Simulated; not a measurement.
## Two runs on C2H5GeNO

System: C2H5GeNO.
Method of the first run: RKS wB97M-V/def2-SVP.

The geometry comes from this level: PBE0-D4/def2-TZVP. Text and figures count atoms from 1; the logs count them from 0 in places.

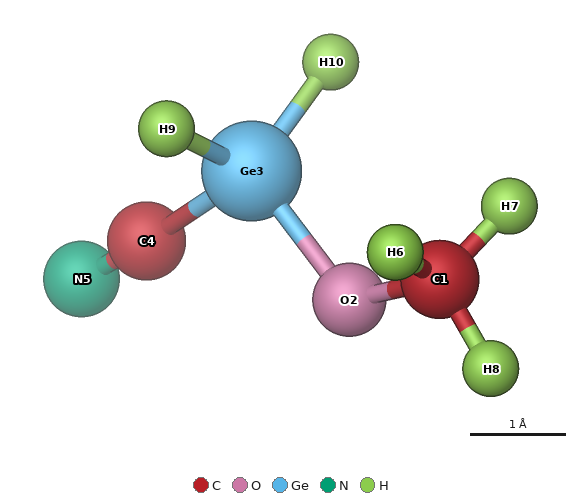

Figure 1. The input geometry (ball-and-stick view, seen at a tilt; atoms are numbered from 1 in the order of the input). Sticks mark near contacts.

### Input, the first run
```yaml
crystal:
  periodic: [false, false, false]
  atoms:
    - {symbol: C, position_ang: [-1.161287, 1.208098, 0.527716]}
    - {symbol: O, position_ang: [-0.626572, 0.311975, -0.421951]}
    - {symbol: Ge, position_ang: [0.794490, -0.630361, 0.035014]}
    - {symbol: C, position_ang: [1.154921, -1.686642, -1.526910]}
    - {symbol: N, position_ang: [1.407068, -2.338546, -2.441254]}
    - {symbol: H, position_ang: [-0.441386, 1.985819, 0.813069]}
    - {symbol: H, position_ang: [-1.498217, 0.693955, 1.436928]}
    - {symbol: H, position_ang: [-2.025278, 1.694990, 0.072273]}
    - {symbol: H, position_ang: [1.999007, 0.280804, 0.302927]}
    - {symbol: H, position_ang: [0.480455, -1.571093, 1.205188]}
basis:
  gaussian: {orbitals: def2-SVP}
hamiltonian: {xc: {name: wB97M-V}}
output: {orbitals: {seedname: orbitals}}
```

Hardware: 4 CPU threads, shared host.

### Output (the first run)
```
Functional definition: wB97M-V
  parameter omega = 0.3/bohr
  parameter cx = 0.15
  parameter cx01 = 1.007
  parameter cx10 = 0.259
  parameter css00 = 0.443
  parameter css04 = -1.437
  parameter css10 = -4.535
  parameter css20 = -3.390
  parameter css43 = 4.278
  parameter cos00 = 1.000
  parameter cos10 = 1.358
  parameter cos20 = 2.924
  parameter cos21 = -8.812
  parameter cos60 = -1.390
  parameter cos61 = 9.142
  parameter b = 6.0
  parameter c = 0.01
  gx(w, u) = 1 - cx + cx01*u + cx10*w
  gss(w, u) = css00 + css04*u^4 + css10*w + css20*w^2 + css43*w^4*u^3
  gos(w, u) = cos00 + cos10*w + (cos20 + cos21*u)*w^2 + (cos60 + cos61*u)*w^6
  exchange = spin_sum(e_x_unif_sr(omega)*gx(b97_w, b97_u_x)) + cx*exact_x_sr(omega) + exact_x_lr(omega)
  correlation = spin_sum(e_c_pw_mod_same_spin*gss(b97_w, b97_u_same))
      + integral(e_c_pw_mod_opposite_spin*gos(b97_w_opposite, b97_u_opposite)) + vv10(b, c)
1136 factors; integrals over basis functions are off by at most 1.4e-3 eV
291 factors; integrals over basis functions are off by at most 6.2e-6 eV
mean field evaluation 1: about -62187.8653 eV, gradient 5.1e1 eV
mean field evaluation 2: about -62185.5912 eV, gradient 6.5e1 eV
mean field evaluation 4: about -62193.2656 eV, gradient 3.1e0 eV
mean field evaluation 8: about -62193.3892 eV, gradient 2.3e-1 eV
mean field evaluation 16: about -62193.3893 eV, gradient 8.9e-5 eV
mean field -62193.38929246 eV, -2285.5649003047 hartree, gradient 3.5e-5 eV, S^2 0.000000; 0 other end points of the search recorded, 0 dependent functions left out
reference -62193.38933319 eV, -2285.5649018014 hartree; 32, 32 occupied and 81, 81 virtual orbitals, 1136 factors
Total energy: -62193.38933319 eV, -2285.5649018014 hartree
```

The input of the second run differs as follows (lines with − go, lines with + come):
```diff
-  gaussian: {orbitals: def2-SVP}
+  gaussian: {orbitals: "def2-QZVPP.json"}
```

What does this change do to the results?

The total energy of the second run is 357.4 kcal/mol lower, which measures the change of settings and not a stability. The HOMO goes from −10.70 to −10.89 eV. The LUMO goes from 1.35 to 0.84 eV. The basis functions go from 113 to 467.

### Output (the second run)
```
Functional definition: wB97M-V
  parameter omega = 0.3/bohr
  parameter cx = 0.15
  parameter cx01 = 1.007
  parameter cx10 = 0.259
  parameter css00 = 0.443
  parameter css04 = -1.437
  parameter css10 = -4.535
  parameter css20 = -3.390
  parameter css43 = 4.278
  parameter cos00 = 1.000
  parameter cos10 = 1.358
  parameter cos20 = 2.924
  parameter cos21 = -8.812
  parameter cos60 = -1.390
  parameter cos61 = 9.142
  parameter b = 6.0
  parameter c = 0.01
  gx(w, u) = 1 - cx + cx01*u + cx10*w
  gss(w, u) = css00 + css04*u^4 + css10*w + css20*w^2 + css43*w^4*u^3
  gos(w, u) = cos00 + cos10*w + (cos20 + cos21*u)*w^2 + (cos60 + cos61*u)*w^6
  exchange = spin_sum(e_x_unif_sr(omega)*gx(b97_w, b97_u_x)) + cx*exact_x_sr(omega) + exact_x_lr(omega)
  correlation = spin_sum(e_c_pw_mod_same_spin*gss(b97_w, b97_u_same))
      + integral(e_c_pw_mod_opposite_spin*gos(b97_w_opposite, b97_u_opposite)) + vv10(b, c)
1549 factors; their error is unknown
363 factors; integrals over basis functions are off by at most 1.1e-5 eV
mean field evaluation 1: about -62201.7814 eV, gradient 6.2e1 eV
mean field evaluation 2: about -62198.9349 eV, gradient 7.7e1 eV
mean field evaluation 4: about -62208.7828 eV, gradient 3.3e0 eV
mean field evaluation 8: about -62208.8077 eV, gradient 3.3e-1 eV
mean field evaluation 16: about -62208.8877 eV, gradient 5.0e-4 eV
mean field -62208.88765544 eV, -2286.1344546390 hartree, gradient 3.0e-5 eV, S^2 0.000000; 0 other end points of the search recorded, 0 dependent functions left out
reference -62208.88771938 eV, -2286.1344569885 hartree; 32, 32 occupied and 435, 435 virtual orbitals, 1549 factors
Total energy: -62208.88771938 eV, -2286.1344569885 hartree
```

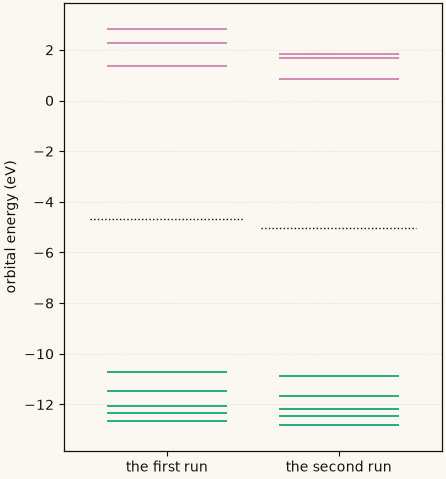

Figure 2. The five highest filled and three lowest empty orbital energies of the two runs; the dotted lines part filled from empty levels. The HOMO–LUMO gap is 12.05 eV in the first run and 11.73 eV in the second run.

### The two runs side by side

```csv
quantity,the first run,the second run
outcome,converged,converged
total energy (hartree),−2285.564902,−2286.134457
HOMO (eV),−10.70,−10.89
LUMO (eV),1.35,0.84
basis functions,113,467
wall time (shared host),3.8 s,16 s
```
